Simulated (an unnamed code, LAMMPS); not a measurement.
# Liquid Al2O3 at 3000 K (125 atoms): cheaper and dearer calculations compared, part 3 of 3

One fixed geometry of liquid Al2O3 at 3000 K (125 atoms) is solved on a ladder of settings. A setting counts as converged where the r.m.s. difference of forces stays under 1 % of the r.m.s. force.

unnamed code; Kohn-Sham DFT, PBE, PAW (set soft_2), plane waves.

The cell: 50 Al and 75 O. The starting topology of bonds comes from the classical model. Sampling is at Γ alone, for a cell whose shortest periodic width is 12 Å.

So far. Step 8 (Functional HSE06): Forces differ from the reference by 192 meV/Å r.m.s., 6.5 % of their size; the pressure by -5.2 GPa and the gap by +1.4 eV. It took 4.1 min and 23 cycles; the reference's time can't be set against it, since the two runs asked for unlike analyses. Step 9 (Support functions high): Forces differ from the reference by 1.1 meV/Å r.m.s., 0.037 % of their size, well within a tolerance of 1 %; the energy by -4.8 meV/atom.

### Step 10. A run with a doubtful setting

A doubtful change is made on purpose, to see how the program answers.

This step: Kohn-Sham DFT, PBE, PAW (set soft_2), plane waves (unnamed code).

Input file input.yaml:

```yaml
crystal:
  lattice:
    - [9.20336, 0.0, 0.0]
    - [0.0, 9.20336, 0.0]
    - [0.0, 0.0, 9.20336]
  atoms:
    [... the 125 atom lines of step 3 ...]
kpoints:
  mp_grid: { grid: [1, 1, 1] }
hamiltonian:
  xc: pbe
scf:
  occupations: { method: fermi_dirac, width: 0.05 }
  max_iter: 60
output:
  forces: true
```

On the command line:

```bash
$ dft run input.yaml --threads 8 --pin off --max-ram 15872MiB --backend cpu --events-out ev --progress --plain --runs-dir out
```

Numbers of over 12 decimals in the logs are rounded to 6 here.

The log of the run:

```text
[...]
Crystal: 125 atoms, lattice volume = 779.541 Å³
Basis set: ecut = 420 eV, 15275 PW (Γ), exchange–correlation on 128×128×128 points (8 copies of the dense FFT grid, shifted against one another)
Bands: 425, of which v1, the nominal top of the filled ones, is band 300 counted from 1 (299 counted from 0)
Symmetry: 1 space group operations
[...]
k-points: 1
[...]
SCF iter   1: F=—  HF=-68928.809005 eV  |F-HF|=—  |Δ(HF+E_count)|=         —  Δρ=3.02e-2  dr2=6.35e0  ethr=1.77e-3  ⟨swp⟩=8.0  Hψ=2518  notcnv=0  defer=57
[...]
SCF iter   3: F=—  HF=-68926.855652 eV  |F-HF|=—  |Δ(HF+E_count)|=   2.68e-1  Δρ=4.13e-3  dr2=1.53e-1  ethr=1.90e-4  ⟨swp⟩=3.0  Hψ=540  notcnv=0  defer=42
automatic band count: iteration 3 solves 347 bands in place of 425: the levels show a gap, and the empty bands left out lie too high to hold charge; the band table lists the bands solved (type scf.n_extra_bands for more)
SCF iter   4: F=—  HF=-68926.819490 eV  |F-HF|=—  |Δ(HF+E_count)|=   3.62e-2  Δρ=1.43e-3  dr2=1.38e-2  ethr=2.55e-5  ⟨swp⟩=4.0  Hψ=931  notcnv=0  defer=43
[...]
SCF iter   9: F=-68926.821637 eV  HF=-68926.821637 eV  |F-HF|=1.52e-7  |Δ(HF+E_count)|=   1.65e-6  Δρ=9.06e-6  dr2=4.73e-7  ethr=1.30e-10  ⟨swp⟩=7.0  Hψ=1559  notcnv=0
SCF 1 converged in 9 iterations: F = -68926.821637 eV  dr2 = 4.73e-7
[...]
SCF converged after 9 iterations
Free energy (F): -68926.821637 eV
[...]
Internal energy: -68926.821637 eV  (E = F + TS)
E sigma→0 (E₀):  -68926.821637 eV
Fermi energy:    15.812366 eV
[...]
--- Forces (eV/Å), atoms counted from 1 ---
  atom   1  Al     4.85894633    14.86453228     1.20184857
  atom   2  Al    -0.13283867    12.50397715    -5.10021041
  atom   3  Al     8.54031891   -22.75011326     7.67272629
  atom   4  Al   -19.63094728     4.35129722    15.04190232
  atom   5  Al   -13.21809109    -7.76178776    10.37496371
  atom   6  Al   -38.85426654     3.78840063     6.58835838
  atom   7  Al    -2.99076236    -0.63116711    -7.85331174
  atom   8  Al    -1.67802961     7.38680206   -19.50494460
  atom   9  Al     9.45253834    12.81641705    21.49039821
  atom  10  Al    -6.29183691     7.01028052    14.36506596
  atom  11  Al   -16.30753444    -0.59674156     4.58759872
  atom  12  Al    -0.69816363    28.42686813     6.66145847
  atom  13  Al    -5.60502800    -5.77462986    -7.20691006
  atom  14  Al     9.74345511     3.25816055     8.60213516
[...]
atom 124  O    -17.15393645   -11.89658749    -6.00824251
  atom 125  O      0.08544136    -1.13410786     6.62147630
  max |Σ_I F_I| component: 3.42e-4 eV/Å
```

It took 6.9 s on 8 threads of Arm Neoverse V2, shared host; peak memory 1.2 GiB.

The run converged on the changed input; its numbers don't describe the system as set up.

The fault in the input: a lattice far too small (crystal.lattice = [[9.20336, 0.0, 0.0], [0.0, 9.20336, 0.0], [0.0, 0.0, 9.20336]]). The fix is to restore the lattice.

Against the plane-wave single point:

| Quantity | Value |
| --- | --- |
| r.m.s. difference of force components | 13350 meV/Å |
| longest difference of force vectors | 54230 meV/Å |
| force difference over r.m.s. force | 452.1 % |

### Step 11. What each setting buys

Each row is set against the plane-wave reference (Kohn-Sham DFT, PBE, PAW (set soft_2), plane waves; r.m.s. force component 2.95 eV/Å). Energies are set beside the reference only for runs with its functional, potentials and electron count. The program adds a Pulay correction for the finite basis to its stress, so pressure follows the cutoff otherwise than in a code without one. Times are for 8 threads of Arm Neoverse V2, shared host. The reference's time includes ELF and grids, which some other runs skip.

```csv
run,"Δ force, r.m.s. (meV/Å)",share of r.m.s. force (%),Δ energy (meV/atom),Δ pressure (GPa),Δ gap (eV),cycles,time,host memory (GiB)
reference,-,-,-,-,-,12,18 s,2.0
cutoff 600 eV,0.853,0.0289,-3.68,0.0122,7.0e-4,12,27 s,3.2
dispersion D3(BJ),6.83,0.231,-,-2.23,0,12,17 s,2.0
cutoff 250 eV,212,7.18,1164,2.23,-0.0712,13,9.9 s,1.2
functional LDA,190,6.43,-,-7.74,-0.0517,12,16 s,1.9
functional HSE06,192,6.49,-,-5.21,1.37,23,4.1 min,5.4
support functions high,1.10,0.0373,-4.77,0.0058,8.0e-4,19,9 min,13
```

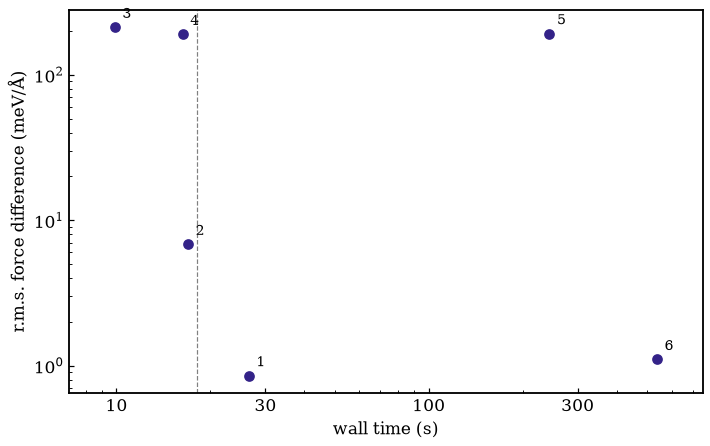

Force difference from the reference against wall time; the dashed line marks the reference's time. Points: 1 cutoff 600 eV; 2 dispersion D3(BJ); 3 cutoff 250 eV; 4 functional LDA; 5 functional HSE06; 6 support functions high.

### Step 12. What the reference run shows

With the settings judged, the reference run is read for its physics.

Length of the force by element:

```csv
element,coordination,atoms,mean length of the force (eV/Å),spread,least,most
Al,all,50,4.69,2.87,0.817,13.1
O,all,75,3.99,2.74,0.761,13.8
```

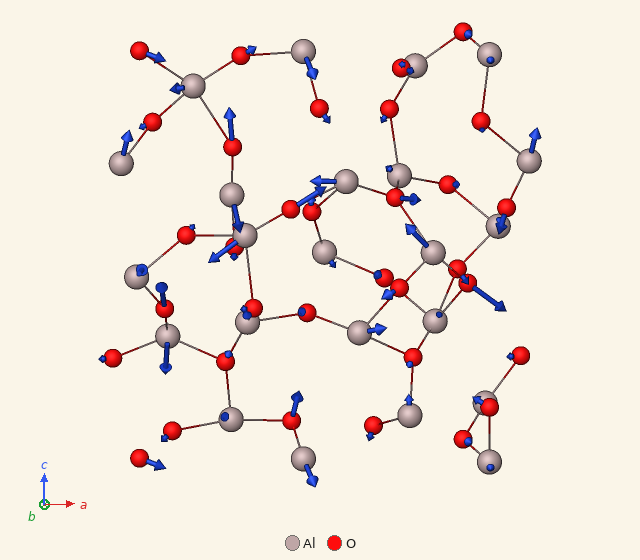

Forces as arrows; the longest in the cell is 13.8 eV/Å. Drawn is a slice 4 Å thick, seen along the normal of the ac plane. Bonds to atoms that aren't drawn are left out.

Löwdin charges by element (they lack the spilled electrons, 0.043 e an atom on average):

```csv
element,coordination,atoms,mean charge (e),spread,least,most
Al,all,50,1.34,0.035,1.26,1.45
O,all,75,-0.823,0.0301,-0.882,-0.756
```

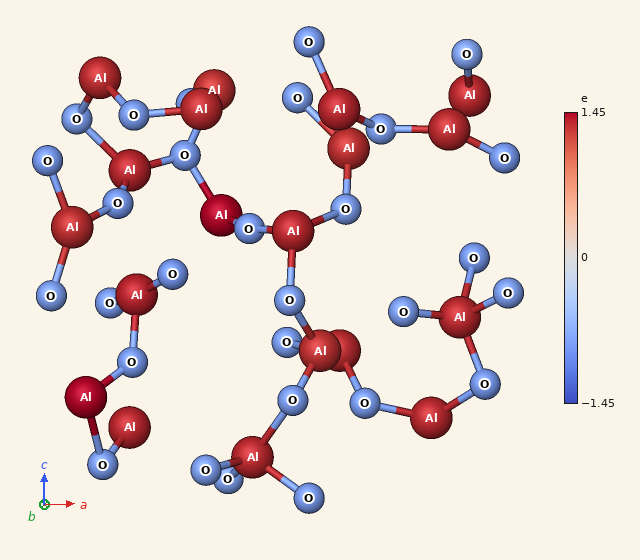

Atoms coloured by Löwdin charge. Drawn is a slice 4 Å thick, seen along the normal of the ac plane.

States in the cell by windows of 1 eV, zero at the Fermi level; the larger projections on atomic orbitals stand beside the total:

```csv
from (eV),to (eV),total,O p,Al p,Al s
-10,-9,1.7,1.3,0.1,0.2
-9,-8,25.2,18.8,2.1,3.6
-8,-7,40.2,30.9,4.0,4.2
-7,-6,52.8,41.9,6.2,3.2
-6,-5,66.6,55.3,7.5,1.9
-5,-4,70.4,61.0,6.1,1.3
-4,-3,72.8,65.4,4.4,0.9
-3,-2,69.4,64.3,2.8,0.6
-2,-1,36.7,34.5,1.1,0.2
-1,0,14.4,13.4,0.5,0.1
0,1,2.0,0.2,0.2,1.1
1,2,8.0,1.9,2.7,2.4
2,3,15.8,3.4,5.5,4.5
3,4,25.9,5.0,11.1,6.0
4,5,29.5,5.1,14.4,5.7
```

Between -22 and -10 eV lie 150 more states.

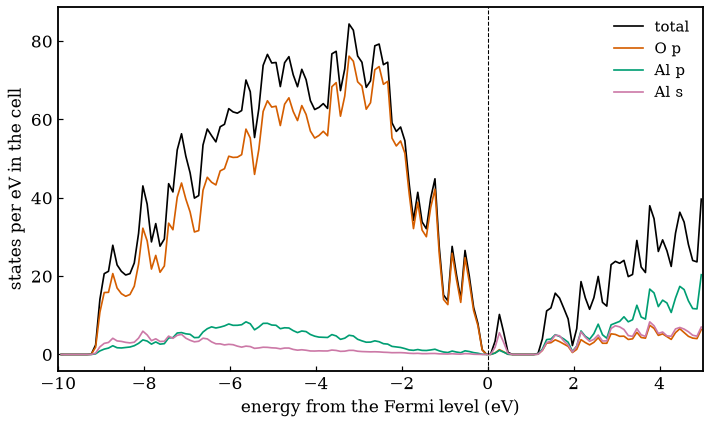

Total and projected density of states, with the broadening of the input.

The levels nearest the highest filled one (over half full), pooled over k-points and spins:

```csv
level less the highest filled one (eV),occupation
-0.508,2
-0.483,2
-0.279,2
-0.214,2
-0.178,2
0,1.99
0.574,0.007
1.67,0
1.83,0
1.95,0
2.11,0
2.45,0
```

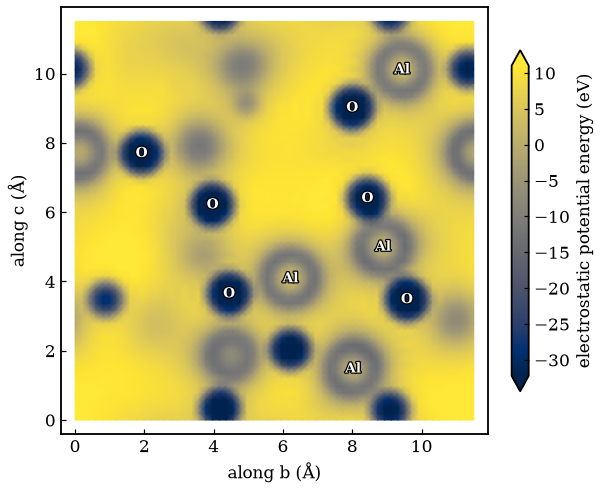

Electrostatic potential energy in the bc plane at fractional x = 0.306, with atoms of Al and O within 0.2 Å of it. With pseudopotentials it is smooth inside the atoms' cores, unlike the true potential. The map starts off the cell's origin, so that atoms lie inside it.

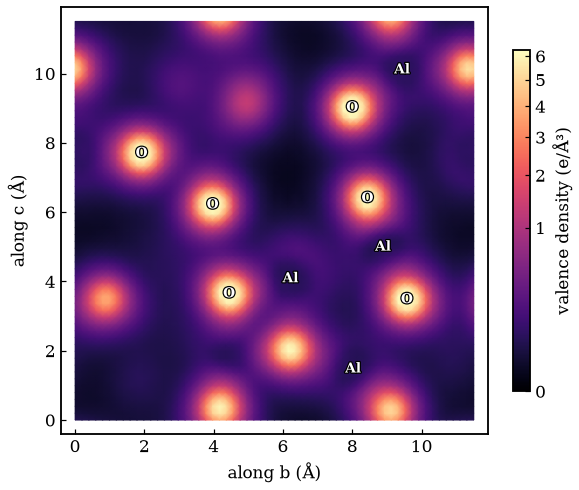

Valence density in the bc plane at fractional x = 0.306, with atoms of Al and O within 0.2 Å of it. It is the smooth field of the valence electrons, not physical close to the nuclei. The map starts off the cell's origin, so that atoms lie inside it. The colour scale is stretched toward low values.

Mean Löwdin charges: Al +1.34, O -0.82 e (they miss 0.90 % of the electrons, so they add up to more than the cell's charge). The largest share in the top eV of filled states is O p (95 % of the projected weight), and in the lowest eV of empty states Al s (50 % of the projected weight).

### Step 13. Local order

These statistics describe the geometry on which the runs were made.

Density 2.78 g/cm³, 12.18 Å³ an atom.

Pair distribution functions g(r), in bins of 0.2 Å:

```csv
r (Å),total,O-O,O-Al,Al-Al
1.40,0.14,0.00,0.30,0.00
1.60,1.35,0.00,2.81,0.00
1.80,2.08,0.00,4.33,0.00
2.00,0.67,0.00,1.40,0.00
2.20,0.33,0.13,0.60,0.00
2.40,0.76,1.21,0.68,0.00
2.60,1.08,1.85,0.55,0.97
2.80,1.06,1.83,0.31,1.60
3.00,0.98,1.71,0.28,1.46
3.20,1.20,1.50,0.68,2.08
3.40,1.06,0.93,0.99,1.54
3.60,1.03,0.76,1.22,1.08
3.80,0.89,0.61,1.04,1.07
4.00,0.89,0.65,1.17,0.61
4.20,0.95,0.67,1.29,0.58
4.40,1.11,0.78,1.42,0.90
4.60,1.02,0.98,1.11,0.82
4.80,1.06,1.25,0.96,0.88
5.00,0.99,1.11,0.90,0.95
5.20,0.98,1.12,0.91,0.86
5.40,1.01,1.17,0.76,1.43
5.60,1.02,1.15,0.90,1.10
```

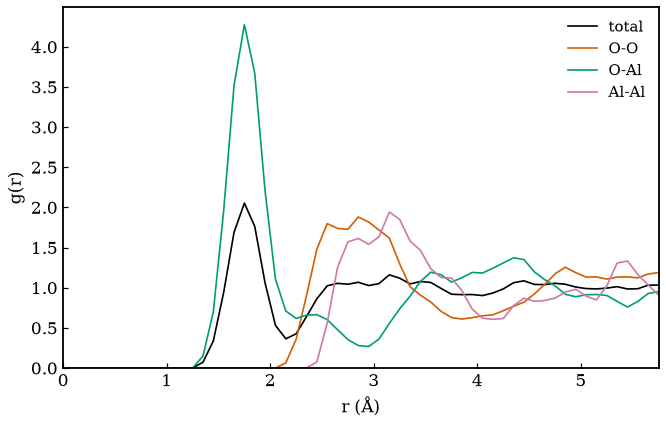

Pair distribution functions, lightly smoothed.

Bonds by pair of elements; cutoffs follow the first minimum of g(r), held within bounds set by covalent radii, and pairs that aren't listed don't count as bonded:

```csv
pair A-B,cutoff (Å),bonds,mean length (Å),spread (Å),shortest (Å),B about A,A about B
O-Al,2.23,181,1.81,0.162,1.45,2.41,3.62
```

The cutoff for O-Al falls short of the minimum of g(r), so counts run low and odd coordinations can be artefacts.

How many atoms have how many bonded neighbours:

```csv
element,mean,1,2,3,4,5
Al,3.62,0,1,20,26,3
O,2.41,3,38,34,0,0
```

Oxygen atoms by the number of network formers (Si, P, Ge, B, Al, As, Ga) bound to them:

```csv
network formers bound to O,O atoms,per cent
0,0,0
1,3,4
2,38,50.7
3,34,45.3
```

Network units: each former by its oxygen neighbours and how many of them bridge to another former:

```csv
former,O neighbours,bridging O,atoms
Al,2,2,1
Al,3,2,1
Al,3,3,19
Al,4,3,1
Al,4,4,25
Al,5,4,1
Al,5,5,2
```

Rings of the network by King's shortest-path rule, up to 12 atoms, one path for each pair of neighbours; H, halogens, alkali and alkaline-earth atoms are left out, and the last column divides by all other atoms, bonded or not:

```csv
ring size (atoms),rings,per network atom
4,8,0.064
6,9,0.072
8,25,0.2
10,34,0.272
12,33,0.264
```

First main peaks of g(r), for some of the pairs, lie near 1.8 Å (O-Al). 51 % of the oxygens bridge two formers (Al) and 4 % are non-bridging; 45 % join three. The commonest Al unit has 4 oxygens, 4 of them shared with other formers (25 of 50 atoms). Rings of 10 atoms are the most common (31 % of those counted); sizes run from 4 to 12, where the search stops.

A closer look about O105, which bears the longest force: 13 atoms, nearest first, numbered in the order of the input, with positions taken from that point.

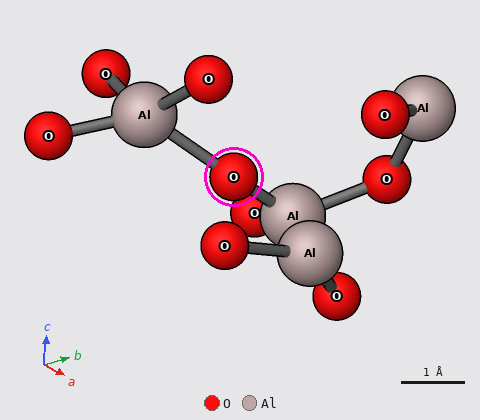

The atoms of the table, within 3.2 Å (arrows a, b, c point along x, y, z); some may hide others; the central atom is ringed.

```csv
atom,x,y,z,distance (Å),bonds,Löwdin charge (e),Fx,Fy,Fz (eV/Å)
O105,0.00,0.00,0.00,0.00,2,-0.86,-1.82,-11.24,7.84
Al35,0.16,1.15,-0.88,1.45,4,1.39,-0.02,8.30,-10.09
Al12,-0.88,-1.22,1.01,1.81,3,1.35,2.16,7.20,1.55
Al5,2.32,-0.22,-0.37,2.36,3,1.37,-0.26,-2.53,1.65
O55,0.53,-1.11,2.17,2.49,2,-0.79,1.13,-0.11,1.56
O71,1.77,0.85,-1.58,2.52,3,-0.85,0.61,-1.77,2.02
O60,-1.35,1.61,-1.53,2.60,2,-0.81,-2.14,0.95,-0.25
O94,0.62,2.66,-0.38,2.76,2,-0.86,-1.63,2.29,-1.83
O52,2.06,1.33,1.62,2.94,2,-0.83,-0.06,0.74,-2.27
O51,-2.98,-0.34,0.70,3.08,2,-0.87,10.21,3.57,-7.68
O76,2.36,-2.03,0.18,3.12,3,-0.80,-1.94,1.09,-0.30
O56,-1.48,-2.67,0.72,3.14,3,-0.84,-0.99,-1.40,-3.96
Al24,1.25,2.76,1.09,3.22,3,1.38,0.03,-4.29,0.88
```

The column of bonds counts only the pairs O-Al within 2.23 Å; other neighbours, such as metal atoms beside each other in a compound, aren't counted, and periodic images can show an atom twice.

### Step 14. What came out

| Quantity | Value |
| --- | --- |
| free energy per atom | -556.1319 eV/atom |
| pressure | 7.95 GPa |
| r.m.s. force component | 2.953 eV/Å |
| gap (highest filled to lowest empty level) | 0.5735 eV |
| wall time of the 8 DFT runs | 15 min |

In words: Tightening the reference moves its forces by 0.029 % with a cutoff of 600 eV, within the tolerance. No finished run tests a denser k-mesh on its own, so convergence there is open. Of the other numerical variants, support functions high (0.037 %) stays within 1 % of the reference; cutoff 250 eV (7.2 %) lies over 1 %. Among the changes of functional, dispersion, potentials or spin set against this reference, functional HSE06 moves the forces most, by 192 meV/Å r.m.s. (6.5 %). At 125 atoms the run with support functions high takes roughly 30 times the time of plane waves (whose run also made extra analyses, so the like-for-like ratio is larger), in 19 SCF cycles against 12. In energy the support functions at preset levels lie below plane waves at 420 eV. Their grid holds more waves than that cutoff, so part of the difference is likely the reference's own basis error. The gap changes by +1.37 eV with HSE06.

The highest filled and lowest empty levels differ by 0.574 eV (at Γ alone); a semilocal functional tends to put such gaps too low. In a disordered cell it changes from sample to sample and from frame to frame. 51 % of the oxygens bridge two formers (Al) and 4 % are non-bridging; 45 % join three.

What to keep in mind: The force components of 3.0 eV/Å r.m.s. hold both thermal displacement and the mismatch between the potential that made the cell and DFT. The pressure of 7.9 GPa is that of one thermal frame, in which the classical model's bond lengths enter as well as the volume, without the kinetic term.

[Logs are printed without paths, hosts, clocks, repeated set-up lines and the standing remarks that a program may print on its own settings, such as how far it seeks lower states.]

[Hosts, paths, dates, database ids (printed as entryN), source tags and the programs' standing remarks are cut or masked in the printed files.]
